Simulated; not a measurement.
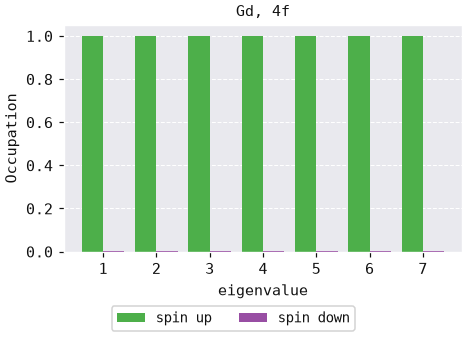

Eigenvalues of the local occupation matrix of the f shell (Löwdin-orthogonalised atomic projectors). System: GdTl$_{3}$, space group Pm-3m, 4 atoms in the cell. Method: DFT PBE+U, scalar-relativistic, plane waves, PAW, Ueff = 6 eV on Gd f, spin-polarised, 4×4×4 k mesh, 420 eV cutoff, Gaussian smearing of 0.1 eV.

Counting eigenvalues over 0.6 as filled, Gd has 7 filled f states (f⁷), 7 up and 0 down; the eigenvalues sum to 7.0.

The run may have settled in a state above the lowest, so this need not be the ground state. The k mesh is coarse for this system. Spin-orbit coupling is left out, which matters for Tl and Gd. Open shells can settle in several states, and this one need not be the lowest.

Run time: the PBE+U single point behind this (4 atoms in its input) took 3.6 s of wall time on 4 threads of Arm Neoverse V1, with a peak memory of 0.51 GiB. The host was shared, so the time is rough. The program was a development build.
